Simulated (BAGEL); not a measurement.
# CHBClNO (SMILES O=C=NBCl): HF/6-31G(d) (density fitting with qzvpp-jkfit, spherical functions)

What is the energy change on altering one bond length of CHBClNO at HF/6-31G* (density fitting with qzvpp-jkfit, spherical functions)? 

The results are computed with BAGEL 1.2.2.

1 further run of the same task is left out (set aside as unsound or not needed).

### 1 The system as given

CHBClNO: 6 atoms, total charge 0, spin state singlet. As SMILES, `O=C=NBCl`. The coordinates come from a PBE0-D4/def2-TZVP relaxation. This is one conformer, not always the lowest.

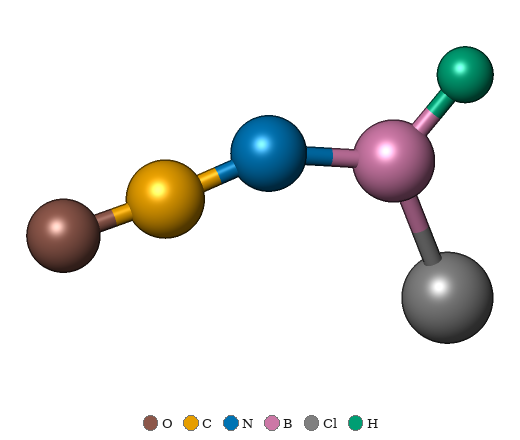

Viewed from a chosen angle; oxygen brown, carbon amber, nitrogen blue, boron pink, chlorine grey, hydrogen teal.

### 2 The energy at HF/6-31G(d) (density fitting with qzvpp-jkfit, spherical functions)

Contents of input.json:

```json
{ "bagel" : [

{
  "title" : "molecule",
  "basis" : "6-31gs.json",
  "df_basis" : "qzvpp-jkfit",
  "angstrom" : true,
  "geometry" : [
    { "atom" : "O", "xyz" : [   -0.576200,   -2.573500,   -0.042300 ] },
    { "atom" : "C", "xyz" : [   -0.208400,   -1.485700,    0.108200 ] },
    { "atom" : "N", "xyz" : [    0.227800,   -0.389200,    0.333900 ] },
    { "atom" : "B", "xyz" : [    0.287300,    0.988100,    0.065000 ] },
    { "atom" : "Cl", "xyz" : [   -0.690300,    1.696500,   -1.203300 ] },
    { "atom" : "H", "xyz" : [    1.001700,    1.700000,    0.692200 ] }
  ]
},
{ "title" : "hf" },
{ "title" : "print", "file" : "orbitals.molden", "orbitals" : true }

]}
```

The basis set 6-31G* is read from a file made from the Basis Set Exchange's data (not shown).

Launch:

```console
$ BAGEL_NUM_THREADS=1 BAGEL input.json > input.out
```

Log:

```text
* using 1 threads per process

  ===============================================================
  ===============================================================

  *** Geometry ***

  { "atom" : "O", "xyz" : [     -1.088860,     -4.863210,     -0.079935 ] },
  { "atom" : "C", "xyz" : [     -0.393819,     -2.807566,      0.204468 ] },
  { "atom" : "N", "xyz" : [      0.430480,     -0.735481,      0.630980 ] },
  { "atom" : "B", "xyz" : [      0.542918,      1.867238,      0.122832 ] },
  { "atom" : "Cl", "xyz" : [     -1.304478,      3.205920,     -2.273907 ] },
  { "atom" : "H", "xyz" : [      1.892939,      3.212534,      1.308068 ] },

  Number of auxiliary basis functions:      450

  Since a DF basis is specified, we compute 2- and 3-index integrals:
    o Being stored without compression. Storage requirement is 0.021 GB

  Number of basis functions:       76
  Number of electrons      :       44

    * METHOD: MOLECULE                             0.20

  *** RHF ***

  === Nuclear Repulsion ===
   167.8822992090

      * DIIS with orbital gradients will be used.

  === RHF iteration (6-31gs.json) ===
      0       -651.83268668          0.02079016           0.05
      1       -651.95139252          0.01403481           0.05
      2       -652.01216470          0.00186413           0.05
      3       -652.01360162          0.00099094           0.05
      4       -652.01399229          0.00017880           0.05
      5       -652.01400897          0.00006322           0.05
      6       -652.01401222          0.00002382           0.05
      7       -652.01401303          0.00000834           0.05
      8       -652.01401312          0.00000434           0.05
      9       -652.01401314          0.00000248           0.05
     10       -652.01401315          0.00000120           0.05
     11       -652.01401315          0.00000044           0.05
     12       -652.01401315          0.00000018           0.05
     13       -652.01401315          0.00000006           0.05
     14       -652.01401315          0.00000003           0.05
     15       -652.01401315          0.00000002           0.05
     16       -652.01401315          0.00000001           0.05
    * SCF iteration converged.

    * Permanent dipole moment:
           (   -0.261808,    -0.204307,    -0.243686) a.u.

    * METHOD: HF                                   1.00

    * METHOD: PRINT                                0.01

  ===============================================================
```

Wall time 1.5 s (1 thread of Intel Xeon Platinum 8488C (Sapphire Rapids), shared host); peak memory 0.098 GiB.

### 3 The distorted shape

Contents of input.json:

```json
{ "bagel": [

{
  "title": "molecule",
  "basis": "6-31gs.json",
  "df_basis": "qzvpp-jkfit",
  "angstrom": "true",
  "geometry": [
    { "atom": "O", "xyz": [   -0.641635,   -2.737987,   -0.076157 ] },
    { "atom": "C", "xyz": [   -0.273835,   -1.650187,    0.074343 ] },
    { "atom": "N", "xyz": [    0.227800,   -0.389200,    0.333900 ] },
    { "atom": "B", "xyz": [    0.287300,    0.988100,    0.065000 ] },
    { "atom": "Cl", "xyz": [   -0.690300,    1.696500,   -1.203300 ] },
    { "atom": "H", "xyz": [    1.001700,    1.700000,    0.692200 ] }
  ]
},
{
  "title": "hf"
},
{
  "title": "print",
  "file": "orbitals.molden",
  "orbitals": "true"
}

]}
```

The basis set 6-31G* is read from a file made from the Basis Set Exchange's data (not shown).

Launch:

```console
$ BAGEL_NUM_THREADS=1 BAGEL input.json > input.out
```

Log:

```text
* using 1 threads per process

  ===============================================================
  ===============================================================

  *** Geometry ***

  { "atom" : "O", "xyz" : [     -1.212514,     -5.174046,     -0.143916 ] },
  { "atom" : "C", "xyz" : [     -0.517473,     -3.118401,      0.140488 ] },
  { "atom" : "N", "xyz" : [      0.430480,     -0.735481,      0.630980 ] },
  { "atom" : "B", "xyz" : [      0.542918,      1.867238,      0.122832 ] },
  { "atom" : "Cl", "xyz" : [     -1.304478,      3.205920,     -2.273907 ] },
  { "atom" : "H", "xyz" : [      1.892939,      3.212534,      1.308068 ] },

  Number of auxiliary basis functions:      450

  Since a DF basis is specified, we compute 2- and 3-index integrals:
    o Being stored without compression. Storage requirement is 0.021 GB

  Number of basis functions:       76
  Number of electrons      :       44

    * METHOD: MOLECULE                             0.19

  *** RHF ***

  === Nuclear Repulsion ===
   162.7322602361

      * DIIS with orbital gradients will be used.

  === RHF iteration (6-31gs.json) ===
      0       -651.74944661          0.02347216           0.05
      1       -651.86371441          0.01784639           0.05
      2       -651.96290254          0.00184329           0.04
      3       -651.96480699          0.00067993           0.04
      4       -651.96502718          0.00015373           0.04
      5       -651.96504197          0.00009675           0.04
      6       -651.96504691          0.00003250           0.04
      7       -651.96504835          0.00001230           0.04
      8       -651.96504856          0.00000698           0.04
      9       -651.96504861          0.00000393           0.04
     10       -651.96504864          0.00000149           0.04
     11       -651.96504864          0.00000067           0.04
     12       -651.96504864          0.00000037           0.05
     13       -651.96504864          0.00000012           0.06
     14       -651.96504864          0.00000006           0.05
     15       -651.96504864          0.00000004           0.04
     16       -651.96504864          0.00000002           0.04
     17       -651.96504864          0.00000001           0.05
    * SCF iteration converged.

    * Permanent dipole moment:
           (   -0.117749,     0.356717,    -0.217291) a.u.

    * METHOD: HF                                   0.96

    * METHOD: PRINT                                0.01

  ===============================================================
```

Wall time 1.4 s (1 thread of Intel Xeon Platinum 8488C (Sapphire Rapids), shared host); peak memory 0.099 GiB.

### 4 Results

Level: HF/6-31G* (density fitting with qzvpp-jkfit, spherical functions).

```
                                                         quantity          value
                                        first shape: total energy  -652.01401 Eh
                                       first shape: dipole moment         1.05 D
                                         first shape: HOMO energy      -12.42 eV
                                         first shape: LUMO energy        2.12 eV
                                       first shape: HOMO–LUMO gap       14.54 eV
                                    distorted shape: total energy  -651.96505 Eh
                                   distorted shape: dipole moment         1.10 D
                                     distorted shape: HOMO energy      -11.85 eV
                                     distorted shape: LUMO energy        2.13 eV
                                   distorted shape: HOMO–LUMO gap       13.98 eV
energy change with the C2–N3 bond stretched from 1.201 to 1.382 Å       1.332 eV
```

With the C2–N3 bond stretched from 1.201 to 1.382 Å the energy rises by 1.33 eV (129 kJ/mol). The first shape isn't relaxed at this level, so the change isn't measured from a minimum.
